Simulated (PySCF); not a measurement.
# Geometry relaxation of SiF3 (charge −1) (part 1 of 5)

- system: SiF3, charge −1, SMILES F[Si-](F)F
- method: HF/Sapporo-DZP, RHF (PySCF 2.14.0)

The atoms were displaced at random from an optimised geometry.

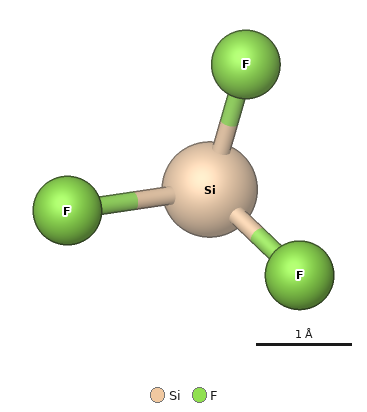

Fig. 1: The input geometry (ball-and-stick view, seen at a tilt). Bond lengths as drawn: F–Si 1.57 to 1.80 Å.

Input (run.py):
```python
from pyscf import gto, scf
from pyscf import df
from pyscf.geomopt.geometric_solver import kernel as optimise

mol = gto.M(
    atom=[
    ('Si', (-0.051330, 0.011075, 0.676175)),
    ('F', (1.454813, -0.033070, -0.302344)),
    ('F', (-0.669619, 1.153737, -0.204245)),
    ('F', (-0.824699, -1.142508, -0.201877)),
],
    max_memory=1860,
    charge=-1,
    verbose=4,
    basis='sapporo-dzp',
    spin=0,
)

calc0 = scf.RHF(mol)
calc0 = calc0.density_fit(auxbasis=df.aug_etb(mol, beta=2.0))
converged, mol_eq = optimise(calc0, maxsteps=100)
print('converged:', converged)
print(mol_eq.tostring())

calc0.reset(mol_eq)
mol = mol_eq
calc0.kernel()
etot = calc0.e_tot
print(f'total energy: {etot:.8f} hartree')
```

Run as:
```bash
OMP_NUM_THREADS=1 python run.py
```

Log:
```
PySCF version 2.14.0

[INPUT] num. atoms = 4
[INPUT] num. electrons = 42
[INPUT] charge = -1
[INPUT] spin (= nelec alpha-beta = 2S) = 0
[INPUT] symmetry False subgroup None
[INPUT] Mole.unit = angstrom
[INPUT] Symbol           X                Y                Z      unit          X                Y                Z       unit  Magmom
[INPUT]  1 Si    -0.051330000000   0.011075000000   0.676175000000 AA   -0.096999641974   0.020928716830   1.277785562278 Bohr   0.0
[INPUT]  2 F      1.454813000000  -0.033070000000  -0.302344000000 AA    2.749198132457  -0.062493242939  -0.571347355405 Bohr   0.0
[INPUT]  3 F     -0.669619000000   1.153737000000  -0.204245000000 AA   -1.265396517805   2.180246949777  -0.385967112312 Bohr   0.0
[INPUT]  4 F     -0.824699000000  -1.142508000000  -0.201877000000 AA   -1.558455245203  -2.159027215125  -0.381492240849 Bohr   0.0

nuclear repulsion = 173.293887693235
number of shells = 26
number of NR pGTOs = 147
number of NR cGTOs = 60
basis = sapporo-dzp
ecp = {}
ETB for Si: l = 0, exps = 0.1686664 * 2^n , n = 0..17
ETB for Si: l = 1, exps = 0.142119918611854 * 2^n , n = 0..14
ETB for Si: l = 2, exps = 0.1197516 * 2^n , n = 0..12
ETB for Si: l = 3, exps = 0.19404940636446175 * 2^n , n = 0..8
ETB for Si: l = 4, exps = 0.314444 * 2^n , n = 0..4
ETB for F: l = 0, exps = 0.7418974 * 2^n , n = 0..14
ETB for F: l = 1, exps = 0.7173747133940811 * 2^n , n = 0..10
ETB for F: l = 2, exps = 0.6936626 * 2^n , n = 0..8
ETB for F: l = 3, exps = 1.127311626373116 * 2^n , n = 0..4
ETB for F: l = 4, exps = 1.83206 * 2^n , n = 0..2
Create scanner for <class 'pyscf.df.grad.rhf.Gradients'>
Create scanner for <class 'pyscf.df.df_jk.DFRHF'>

#|     Arguments passed to driver run_optimizer():      |#
customengine              <pyscf.geomopt.geometric_solver.PySCFEngine object>
maxiter                   100
----------------------------------------------------------
Custom engine selected.
Bonds will be generated from interatomic distances less than 1.20 times sum of covalent radii
12 internal coordinates being used (instead of 12 Cartesians)
Internal coordinate system (atoms numbered from 1):
Distance 1-2
Distance 1-3
Distance 1-4
Angle 2-1-3
Angle 2-1-4
Angle 3-1-4
Translation-X 1-4
Translation-Y 1-4
Translation-Z 1-4
Rotation-A 1-4
Rotation-B 1-4
Rotation-C 1-4
<class 'geometric.internal.Distance'> : 3
<class 'geometric.internal.Angle'> : 3
<class 'geometric.internal.TranslationX'> : 1
<class 'geometric.internal.TranslationY'> : 1
<class 'geometric.internal.TranslationZ'> : 1
<class 'geometric.internal.RotationA'> : 1
<class 'geometric.internal.RotationB'> : 1
<class 'geometric.internal.RotationC'> : 1
> ===== Optimization Info: ====
> Job type: Energy minimization
> Maximum number of optimization cycles: 100
> Initial / maximum trust radius (Angstrom): 0.100 / 0.300
> Convergence Criteria:
> Will converge when all 5 criteria are reached:
>  |Delta-E| < 1.00e-06
>  RMS-Grad  < 3.00e-04
>  Max-Grad  < 4.50e-04
>  RMS-Disp  < 1.20e-03
>  Max-Disp  < 1.80e-03
> === End Optimization Info ===

Geometry optimization cycle 1
Cartesian coordinates (Angstrom)
 Atom        New coordinates             dX        dY        dZ
  Si  -0.051330   0.011075   0.676175    0.000000  0.000000  0.000000
   F   1.454813  -0.033070  -0.302344    0.000000  0.000000  0.000000
   F  -0.669619   1.153737  -0.204245    0.000000  0.000000  0.000000
   F  -0.824699  -1.142508  -0.201877    0.000000  0.000000  0.000000

WARN: Mole.unit (angstrom) is changed to Bohr

New geometry
   1 Si    -0.051330000000   0.011075000000   0.676175000000 AA   -0.096999641974   0.020928716830   1.277785562278 Bohr
   2 F      1.454813000000  -0.033070000000  -0.302344000000 AA    2.749198132457  -0.062493242939  -0.571347355405 Bohr
   3 F     -0.669619000000   1.153737000000  -0.204245000000 AA   -1.265396517805   2.180246949777  -0.385967112312 Bohr
   4 F     -0.824699000000  -1.142508000000  -0.201877000000 AA   -1.558455245203  -2.159027215125  -0.381492240849 Bohr

******** <class 'pyscf.scf.hf.DFRHF_Scanner'> ********
method = DFRHF_Scanner
initial guess = minao
damping factor = 0
level_shift factor = 0
DIIS = <class 'pyscf.scf.diis.CDIIS'>
diis_start_cycle = 1
diis_space = 8
diis_damp = 0
SCF conv_tol = 1e-09
SCF conv_tol_grad = None
SCF max_cycles = 50
direct_scf = False
Set gradient conv threshold to 3.16228e-05
Initial guess from minao.
******** <class 'pyscf.df.df.DF'> ********
auxbasis = {'Si': [[0, [np.float64(22107.4423808), 1]], [0, [np.float64(11053.7211904), 1]], [0, [np.float64(5526.8605952), 1]], [0, [np.float64(2763.4302976), 1]], [0, [np.float64(1381.7151488), 1]], [0, [np.float64(690.8575744), 1]], [0, [np.float64(345.4287872), 1]], [0, [np.float64(172.7143936), 1]], [0, [np.float64(86.3571968), 1]], [0, [np.float64(43.1785984), 1]], [0, [np.float64(21.5892992), 1]], [0, [np.float64(10.7946496), 1]], [0, [np.float64(5.3973248), 1]], [0, [np.float64(2.6986624), 1]], [0, [np.float64(1.3493312), 1]], [0, [np.float64(0.6746656), 1]], [0, [np.float64(0.3373328), 1]], [0, [np.float64(0.1686664), 1]], [1, [np.float64(2328.492746536616), 1]], [1, [np.float64(1164.246373268308), 1]], [1, [np.float64(582.123186634154), 1]], [1, [np.float64(291.061593317077), 1]], [1, [np.float64(145.5307966585385), 1]], [1, [np.float64(72.76539832926925), 1]], [1, [np.float64(36.38269916463462), 1]], [1, [np.float64(18.19134958231731), 1]], [1, [np.float64(9.095674791158656), 1]], [1, [np.float64(4.547837395579328), 1]], [1, [np.float64(2.273918697789664), 1]], [1, [np.float64(1.136959348894832), 1]], [1, [np.float64(0.568479674447416), 1]], [1, [np.float64(0.284239837223708), 1]], [1, [np.float64(0.142119918611854), 1]], [2, [np.float64(490.5025536), 1]], [2, [np.float64(245.2512768), 1]], [2, [np.float64(122.6256384), 1]], [2, [np.float64(61.3128192), 1]], [2, [np.float64(30.6564096), 1]], [2, [np.float64(15.3282048), 1]], [2, [np.float64(7.6641024), 1]], [2, [np.float64(3.8320512), 1]], [2, [np.float64(1.9160256), 1]], [2, [np.float64(0.9580128), 1]], [2, [np.float64(0.4790064), 1]], [2, [np.float64(0.2395032), 1]], [2, [np.float64(0.1197516), 1]], [3, [np.float64(49.67664802930221), 1]], [3, [np.float64(24.838324014651104), 1]], [3, [np.float64(12.419162007325552), 1]], [3, [np.float64(6.209581003662776), 1]], [3, [np.float64(3.104790501831388), 1]], [3, [np.float64(1.552395250915694), 1]], [3, [np.float64(0.776197625457847), 1]], [3, [np.float64(0.3880988127289235), 1]], [3, [np.float64(0.19404940636446175), 1]], [4, [np.float64(5.031104), 1]], [4, [np.float64(2.515552), 1]], [4, [np.float64(1.257776), 1]], [4, [np.float64(0.628888), 1]], [4, [np.float64(0.314444), 1]]], 'F': [[0, [np.float64(12155.2470016), 1]], [0, [np.float64(6077.6235008), 1]], [0, [np.float64(3038.8117504), 1]], [0, [np.float64(1519.4058752), 1]], [0, [np.float64(759.7029376), 1]], [0, [np.float64(379.8514688), 1]], [0, [np.float64(189.9257344), 1]], [0, [np.float64(94.9628672), 1]], [0, [np.float64(47.4814336), 1]], [0, [np.float64(23.7407168), 1]], [0, [np.float64(11.8703584), 1]], [0, [np.float64(5.9351792), 1]], [0, [np.float64(2.9675896), 1]], [0, [np.float64(1.4837948), 1]], [0, [np.float64(0.7418974), 1]], [1, [np.float64(734.591706515539), 1]], [1, [np.float64(367.2958532577695), 1]], [1, [np.float64(183.64792662888476), 1]], [1, [np.float64(91.82396331444238), 1]], [1, [np.float64(45.91198165722119), 1]], [1, [np.float64(22.955990828610595), 1]], [1, [np.float64(11.477995414305298), 1]], [1, [np.float64(5.738997707152649), 1]], [1, [np.float64(2.8694988535763244), 1]], [1, [np.float64(1.4347494267881622), 1]], [1, [np.float64(0.7173747133940811), 1]], [2, [np.float64(177.5776256), 1]], [2, [np.float64(88.7888128), 1]], [2, [np.float64(44.3944064), 1]], [2, [np.float64(22.1972032), 1]], [2, [np.float64(11.0986016), 1]], [2, [np.float64(5.5493008), 1]], [2, [np.float64(2.7746504), 1]], [2, [np.float64(1.3873252), 1]], [2, [np.float64(0.6936626), 1]], [3, [np.float64(18.036986021969856), 1]], [3, [np.float64(9.018493010984928), 1]], [3, [np.float64(4.509246505492464), 1]], [3, [np.float64(2.254623252746232), 1]], [3, [np.float64(1.127311626373116), 1]], [4, [np.float64(7.32824), 1]], [4, [np.float64(3.66412), 1]], [4, [np.float64(1.83206), 1]]]}
init E= -587.2205695818
  HOMO = -0.248745223680762  LUMO = 0.0744434516605592  gap/eV = 8.79441
cycle= 1 E= -587.273031123822  delta_E= -0.0525  |g|= 0.797  |ddm|= 1.97
  HOMO = -0.117363968089939  LUMO = 0.32235589662376  gap/eV = 11.96539
cycle= 2 E= -587.351057188948  delta_E= -0.078  |g|= 0.507  |ddm|= 0.816
  HOMO = -0.119736601295561  LUMO = 0.32489583136802  gap/eV = 12.09906
cycle= 3 E= -587.390934063101  delta_E= -0.0399  |g|= 0.0329  |ddm|= 0.274
  HOMO = -0.118377151880472  LUMO = 0.326161330883143  gap/eV = 12.09651
cycle= 4 E= -587.391753164446  delta_E= -0.000819  |g|= 0.0114  |ddm|= 0.0937
  HOMO = -0.11852581490222  LUMO = 0.325836201786548  gap/eV = 12.09171
cycle= 5 E= -587.39180899927  delta_E= -5.58e-05  |g|= 0.00436  |ddm|= 0.0207
  HOMO = -0.118386457043577  LUMO = 0.325656697299302  gap/eV = 12.08303
cycle= 6 E= -587.391819240188  delta_E= -1.02e-05  |g|= 0.00105  |ddm|= 0.0102
  HOMO = -0.118220189560318  LUMO = 0.325707010525427  gap/eV = 12.07987
cycle= 7 E= -587.391819874011  delta_E= -6.34e-07  |g|= 0.00021  |ddm|= 0.00223
  HOMO = -0.118221284605196  LUMO = 0.325705676193876  gap/eV = 12.07987
cycle= 8 E= -587.391819902563  delta_E= -2.86e-08  |g|= 4.83e-05  |ddm|= 0.000452
  HOMO = -0.118216251155657  LUMO = 0.325705235667578  gap/eV = 12.07972
cycle= 9 E= -587.391819903717  delta_E= -1.15e-09  |g|= 2.11e-05  |ddm|= 8.85e-05
  HOMO = -0.118215887561464  LUMO = 0.325705357964151  gap/eV = 12.07971
cycle= 10 E= -587.391819903856  delta_E= -1.39e-10  |g|= 6.44e-06  |ddm|= 2.43e-05
  HOMO = -0.118216166400736  LUMO = 0.325705240112094  gap/eV = 12.07972
Extra cycle  E= -587.39181990388  delta_E= -2.39e-11  |g|= 3.32e-06  |ddm|= 9.81e-06
converged SCF energy = -587.39181990388

******** <class 'pyscf.grad.rhf.Gradients_Scanner'> for <class 'pyscf.scf.hf.DFRHF_Scanner'> ********
unit = Eh/Bohr
--------------- DFRHF_Scanner gradients ---------------
         x                y                z
0 Si    -0.0636103291     0.0360208928    -0.0122233988
1 F     0.0238448113     0.0022251109    -0.0235649494
2 F     0.0303535252    -0.0654882638     0.0312702465
3 F     0.0094119925     0.0272422600     0.0045181018
----------------------------------------------
cycle 1: E = -587.391819904  dE = -587.392  norm(grad) = 0.11688
Step    0 : Gradient = 5.844e-02/7.866e-02 (rms/max) Energy = -587.3918199039
Hessian Eigenvalues: 5.00000e-02 5.00000e-02 5.00000e-02 ... 2.63831e-01 4.37094e-01 5.76158e-01

Geometry optimization cycle 2
Cartesian coordinates (Angstrom)
 Atom        New coordinates             dX        dY        dZ
  Si  -0.040092   0.011331   0.602122    0.011238  0.000256 -0.074053
   F   1.450584  -0.064062  -0.274383   -0.004229 -0.030992  0.027961
   F  -0.694246   1.296701  -0.179244   -0.024627  0.142964  0.025001
   F  -0.807080  -1.254736  -0.180786    0.017619 -0.112228  0.021091
New geometry
   1 Si    -0.040092309464   0.011331120976   0.602122196682 AA   -0.075763484588   0.021412715329   1.137846045251 Bohr
   2 F      1.450583908041  -0.064062487638  -0.274383345232 AA    2.741206306898  -0.121060556493  -0.518509375631 Bohr
   3 F     -0.694246205157   1.296701178694  -0.179243832424 AA   -1.311935190765   2.450410093131  -0.338721752800 Bohr
   4 F     -0.807080393413  -1.254735812022  -0.180786019028 AA   -1.525160904057  -2.371107043406  -0.341636063114 Bohr
```

Run time: the PySCF run behind this (4 atoms in its input) took 8.7 s of wall time on one thread of Arm Neoverse V2. The host was shared with other jobs, which can slow a run.
